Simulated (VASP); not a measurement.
# Band structure of 2H-MoTe₂ bilayer, by element

2H-MoTe₂ bilayer, with a = 3.497 Å in the plane. Computed with PBE in VASP (a plane-wave cutoff of 350 eV and 12 × 12 × 1 k-points). The size of the dots shows how much of each state lies on each element, as shares of the weight projected on atoms.

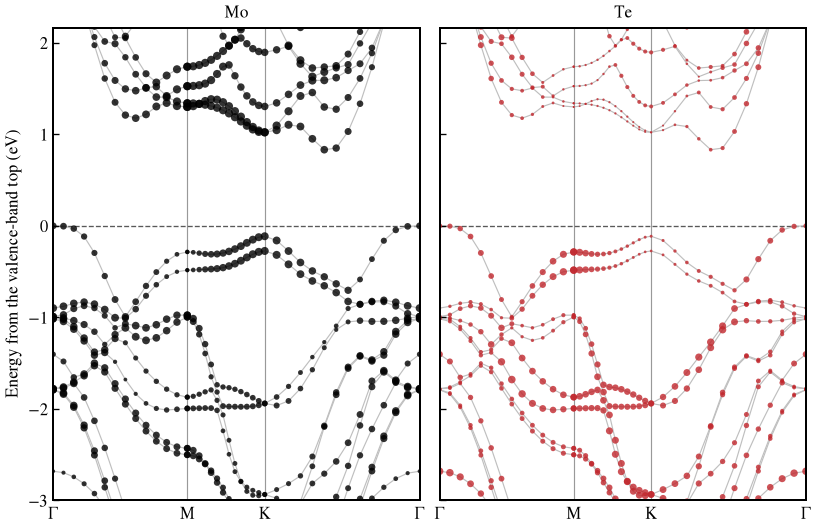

At the valence-band top, at Γ, 64 % of the weight lies on Mo and 36 % on Te. At the conduction-band bottom, between K and Γ (about 38 % of the way from K), 81 % of the weight lies on Mo and 19 % on Te. Along this path the valence-band top lies at Γ and the conduction-band bottom between K and Γ (about 38 % of the way from K). The gap between them is 0.83 eV and indirect; the smallest vertical gap is 1.14 eV, at K. Spin–orbit coupling is left out.

Measured cost: 37 s on 4 MPI ranks of Intel Xeon Platinum 8259CL at 2.50GHz (Skylake/Cascade Lake), shared host (VASP, SCF and bands, PBE+D3(BJ), Te2Mo, 6 atoms, k-mesh 12×12×1, cutoff 350 eV).
